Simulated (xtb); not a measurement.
# Geometry relaxation, with input and output: GaBN₂H₆S (part 1 of 3)

GaBN₂H₆S, computed with GFN2-xTB (xtb 6.7.1).

The geometry comes from this level: GFN2-xTB.

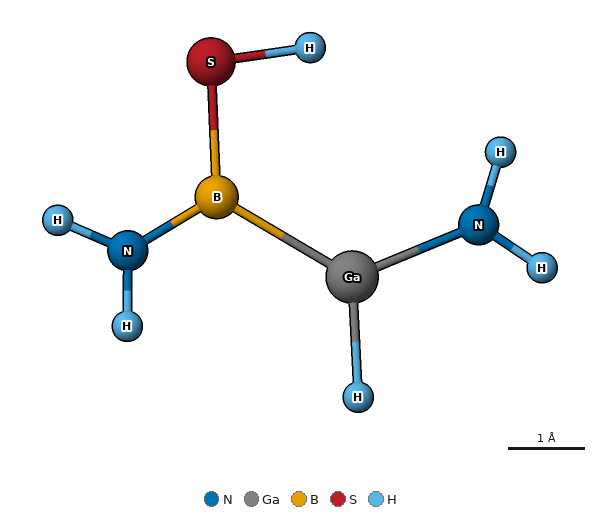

**Figure 1.** The structure as given in the input (ball-and-stick view, seen on its broad side). Sticks mark near contacts. Bond lengths as drawn: B–Ga 2.08 Å, B–N 1.38 Å, B–S 1.81 Å, Ga–H 1.60 Å, Ga–N 1.82 Å, H–N 1.01 Å and H–S 1.33 Å.

## Input (input.xyz)
```
11

N     -0.870440     2.195110    -0.377290
Ga     0.231110     0.768580    -0.654260
B      0.211110    -1.038010     0.378830
N      1.133840    -2.005420     0.019590
S     -0.960180    -1.386200     1.708810
H     -1.616910     2.314190     0.298730
H     -0.817320     3.051250    -0.917440
H      1.258810     1.087810    -1.844380
H      1.217010    -2.917340     0.444280
H      1.806580    -1.855140    -0.718800
H     -1.593600    -0.214820     1.661940
```

Machine: 1 thread of Intel Xeon (Granite Rapids), 96 GiB of memory available, shared host.

Launch command:
```bash
xtb input.xyz --gfn 2 --ohess vtight > out.txt
```

## Output
```
* xtb version 6.7.1
   ID    Z sym.   atoms
    1    7 N      1, 4
    2   31 Ga     2
    3    5 B      3
    4   16 S      5
    5    1 H      6-11

           -------------------------------------------------
          |                Calculation Setup                |
           -------------------------------------------------

          program call               : xtb input.xyz --gfn 2 --ohess vtight
          coordinate file            : input.xyz
          omp threads                :                     1

           -------------------------------------------------
          |                 G F N 2 - x T B                 |
           -------------------------------------------------

      * Hamiltonian:
        H0-scaling (s, p, d)           1.850000    2.230000    2.230000
        zeta-weighting                 0.500000
      * Dispersion:
        s8                             2.700000
        a1                             0.520000
        a2                             5.000000
        s9                             5.000000
      * Repulsion:
        kExp                           1.500000    1.000000
        rExp                           1.000000
      * Coulomb:
        alpha                          2.000000
        third order                    shell-resolved
        anisotropic                    true
        a3                             3.000000
        a5                             4.000000
        cn-shift                       1.200000
        cn-exp                         4.000000
        max-rad                        5.000000

          ...................................................
          :                      SETUP                      :
          :.................................................:
          :  # basis functions                  38          :
          :  # atomic orbitals                  36          :
          :  # shells                           18          :
          :  # electrons                        28          :
          :  max. iterations                   250          :
          :  Hamiltonian                  GFN2-xTB          :
          :  restarted?                      false          :
          :  GBSA solvation                  false          :
          :  PC potential                    false          :
          :  electronic temp.          300.0000000     K    :
          :  accuracy                    1.0000000          :
          :  -> integral cutoff          0.2500000E+02      :
          :  -> integral neglect         0.1000000E-07      :
          :  -> SCF convergence          0.1000000E-05 Eh   :
          :  -> wf. convergence          0.1000000E-03 e    :
          :  Broyden damping             0.4000000          :
          :  net charge                          0          :
          :  unpaired electrons                  0          :
          ...................................................

 iter      E             dE          RMSdq      gap      omega  full diag
   1    -14.4271163 -0.144271E+02  0.112E+01    4.52       0.0  T
   2    -14.5056611 -0.785449E-01  0.932E+00    2.39       1.0  T
   3    -14.6436243 -0.137963E+00  0.516E+00    4.06       1.0  T
   4    -14.6894965 -0.458722E-01  0.312E+00    3.35       1.0  T
   5    -14.7204283 -0.309318E-01  0.101E+00    3.75       1.0  T
   6    -14.7251489 -0.472060E-02  0.288E-01    3.86       1.0  T
   7    -14.7254362 -0.287287E-03  0.173E-01    3.85       1.0  T
   8    -14.7255416 -0.105379E-03  0.374E-02    3.84       1.0  T
   9    -14.7255441 -0.247166E-05  0.111E-02    3.83       2.7  T
  10    -14.7255444 -0.299517E-06  0.225E-03    3.83      13.4  T
  11    -14.7255444 -0.135813E-07  0.110E-03    3.83      27.5  T
  12    -14.7255444 -0.660908E-08  0.252E-04    3.83     119.7  T
  13    -14.7255444 -0.139229E-09  0.924E-05    3.83     326.2  T

   *** convergence criteria satisfied after 13 iterations ***

         #    Occupation            Energy/Eh            Energy/eV
      -------------------------------------------------------------
         1        2.0000           -0.7075839             -19.2543
       ...           ...                  ...                  ...
         8        2.0000           -0.4853110             -13.2060
         9        2.0000           -0.4553508             -12.3907
        10        2.0000           -0.4510572             -12.2739
        11        2.0000           -0.4225723             -11.4988
        12        2.0000           -0.3864782             -10.5166
        13        2.0000           -0.3757053             -10.2235
        14        2.0000           -0.3708929             -10.0925 (HOMO)
        15                         -0.2299951              -6.2585 (LUMO)
        16                         -0.1813328              -4.9343
        17                         -0.1549356              -4.2160
        18                         -0.1235879              -3.3630
        19                         -0.0762626              -2.0752
       ...                                ...                  ...
        36                          1.4693652              39.9835
      -------------------------------------------------------------
                  HL-Gap            0.1408978 Eh            3.8340 eV
             Fermi-level           -0.3004440 Eh           -8.1755 eV

 SCC (total)                   0 d,  0 h,  0 min,  0.005 sec
 SCC setup                      ...        0 min,  0.000 sec (  1.154%)
 Dispersion                     ...        0 min,  0.000 sec (  0.562%)
 classical contributions        ...        0 min,  0.000 sec (  0.236%)
 integral evaluation            ...        0 min,  0.001 sec ( 15.388%)
 iterations                     ...        0 min,  0.003 sec ( 52.497%)
 molecular gradient             ...        0 min,  0.002 sec ( 29.062%)
 printout                       ...        0 min,  0.000 sec (  1.004%)

         :::::::::::::::::::::::::::::::::::::::::::::::::::::
         ::                     SUMMARY                     ::
         :::::::::::::::::::::::::::::::::::::::::::::::::::::
         :: total energy             -14.595835870950 Eh    ::
         :: gradient norm              0.000793966198 Eh/a0 ::
         :: HOMO-LUMO gap              3.834023246239 eV    ::
         ::.................................................::
         :: SCC energy               -14.725531303558 Eh    ::
         :: -> isotropic ES            0.060706191795 Eh    ::
         :: -> anisotropic ES          0.002945674627 Eh    ::
         :: -> anisotropic XC          0.004284070855 Eh    ::
         :: -> dispersion             -0.006567656111 Eh    ::
         :: repulsion energy           0.129695432608 Eh    ::
         :: add. restraining           0.000000000000 Eh    ::
         :: total charge              -0.000000000000 e     ::
         :::::::::::::::::::::::::::::::::::::::::::::::::::::

      -----------------------------------------------------------
     |                   =====================                   |
     |                        A N C O P T                        |
     |                   =====================                   |
     |               Approximate Normal Coordinate               |
     |                Rational Function Optimizer                |
      -----------------------------------------------------------
      -----------------------------------------------------------
     |                   =====================                   |
     |                        A N C O P T                        |
     |                   =====================                   |
     |               Approximate Normal Coordinate               |
     |                Rational Function Optimizer                |
      -----------------------------------------------------------

          ...................................................
          :                      SETUP                      :
          :.................................................:
          :   optimization level         verytight          :
          :   max. optcycles                   220          :
          :   ANC micro-cycles                  20          :
          :   degrees of freedom                27          :
          :.................................................:
          :   RF solver                   davidson          :
          :   write xtbopt.log                true          :
          :   linear?                        false          :
          :   energy convergence         0.1000000E-06 Eh   :
          :   grad. convergence          0.2000000E-03 Eh/α :
          :   maxmium RF displ.          1.0000000          :
          :   Hlow (freq-cutoff)         0.1000000E-01      :
          :   Hmax (freq-cutoff)         5.0000000          :
          :   S6 in model hess.         20.0000000          :
          ...................................................

generating ANC from exact Hessian ...
Using Lindh-Hessian (1995)
 Shifting diagonal of input Hessian by    1.0165577583019850E-002
 Lowest  eigenvalues of input Hessian
    0.010000    0.000000    0.000000    0.000000    0.000000    0.000000
    0.000000    0.011928    0.011963    0.013723    0.014709    0.017140
    0.018365    0.018397    0.024107    0.028467    0.030069    0.045491
 Highest eigenvalues
    0.839796    0.918490    1.312979    1.393357    1.516239    1.765358

........................................................................
.............................. CYCLE    1 ..............................
........................................................................

 iter      E             dE          RMSdq      gap      omega  full diag
   1    -14.7255444 -0.147255E+02  0.134E-04    3.83       0.0  T
   2    -14.7255444  0.219966E-10  0.112E-04    3.83     268.2  T
   3    -14.7255444 -0.114358E-09  0.417E-05    3.83     723.4  T
     SCC iter.                  ...        0 min,  0.001 sec
     gradient                   ...        0 min,  0.002 sec
 * total energy  :   -14.5958359 Eh     change       -0.1646328E-10 Eh
   gradient norm :     0.0007937 Eh/α   predicted     0.0000000E+00 (-100.00%)
   displ. norm   :     0.0106324 α      lambda       -0.1812668E-05
   maximum displ.:     0.0053523 α      in ANC's #7, #5, #3, ...

........................................................................
.............................. CYCLE    2 ..............................
........................................................................

 iter      E             dE          RMSdq      gap      omega  full diag
   1    -14.7253566 -0.147254E+02  0.310E-02    3.83       0.0  T
   2    -14.7253566 -0.131529E-07  0.187E-02    3.83       1.6  T
   3    -14.7253566  0.792852E-07  0.384E-03    3.83       7.8  T
   4    -14.7253566 -0.844612E-07  0.168E-03    3.83      18.0  T
   5    -14.7253566 -0.315189E-08  0.471E-04    3.83      64.0  T
   6    -14.7253566 -0.941327E-10  0.153E-04    3.83     197.6  T
     SCC iter.                  ...        0 min,  0.001 sec
     gradient                   ...        0 min,  0.001 sec
 * total energy  :   -14.5958371 Eh     change       -0.1231728E-05 Eh
   gradient norm :     0.0002342 Eh/α   predicted    -0.9057102E-06 ( -26.47%)
   displ. norm   :     0.0095377 α      lambda       -0.6402313E-06
   maximum displ.:     0.0052822 α      in ANC's #3, #2, #5, ...

........................................................................
.............................. CYCLE    3 ..............................
........................................................................

 iter      E             dE          RMSdq      gap      omega  full diag
   1    -14.7253212 -0.147253E+02  0.290E-02    3.83       0.0  T
   2    -14.7253212 -0.827439E-08  0.178E-02    3.83       1.7  T
   3    -14.7253212 -0.304843E-08  0.206E-03    3.83      14.7  T
   4    -14.7253212  0.363327E-09  0.348E-04    3.83      86.6  T
   5    -14.7253212 -0.356332E-09  0.164E-04    3.83     184.2  T
     SCC iter.                  ...        0 min,  0.001 sec
     gradient                   ...        0 min,  0.002 sec
 * total energy  :   -14.5958373 Eh     change       -0.2241781E-06 Eh
   gradient norm :     0.0003403 Eh/α   predicted    -0.3188577E-06 (  42.23%)
   displ. norm   :     0.0067014 α      lambda       -0.4913954E-06
   maximum displ.:     0.0043045 α      in ANC's #3, #4, #7, ...

........................................................................
.............................. CYCLE    4 ..............................
........................................................................

 iter      E             dE          RMSdq      gap      omega  full diag
   1    -14.7253714 -0.147254E+02  0.204E-02    3.83       0.0  T
   2    -14.7253714 -0.261535E-08  0.126E-02    3.83       2.4  T
   3    -14.7253713  0.159396E-07  0.168E-03    3.83      17.9  T
   4    -14.7253714 -0.165192E-07  0.833E-04    3.83      36.2  T
   5    -14.7253714 -0.911610E-09  0.345E-04    3.83      87.4  T
     SCC iter.                  ...        0 min,  0.001 sec
     gradient                   ...        0 min,  0.001 sec
 * total energy  :   -14.5958378 Eh     change       -0.4952603E-06 Eh
   gradient norm :     0.0000948 Eh/α   predicted    -0.2452692E-06 ( -50.48%)
   displ. norm   :     0.0095155 α      lambda       -0.2661196E-06
   maximum displ.:     0.0075486 α      in ANC's #3, #4, #6, ...
```

Run time: the xtb run behind this (11 atoms in its input) took 0.31 s of wall time on one thread of Intel Xeon 6975P-C (Granite Rapids). The machine was shared with other jobs.
